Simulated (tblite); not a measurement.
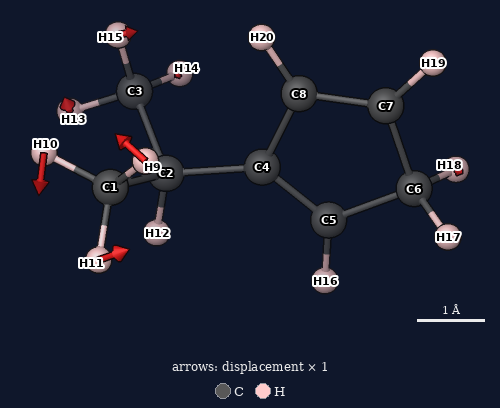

A relaxation of C8H12. The starting structure is drawn; red arrows show the displacements, at their true length. The two geometries are superimposed by the best rigid fit.

Style: ball-and-stick. Shown at a tilt.

Computed with tblite 0.8.0, GFN2-xTB geometry optimisation, gas phase. 

Q: What did the optimiser do to the structure, and how much energy did it gain?

A: The energy falls by 35.9 kJ/mol in 77 geometry steps. The largest moves after the best rigid fit, 0.68 Å, are those of H9 and H10. By element the largest moves are H 0.68 Å, C 0.05 Å. Among the contacts that change: C1–H10 1.132 → 1.088 Å, C4–C5 1.311 → 1.342 Å, C4–C8 1.485 → 1.455 Å, C1–H11 1.116 → 1.088 Å. Among the angles between lasting bonds that change: C5–C6–H18 105.2° → 112.0°, H17–C6–H18 112.4° → 107.0°, H14–C3–H15 113.5° → 108.4°. Groups turn about C1–C2 by about 35°.
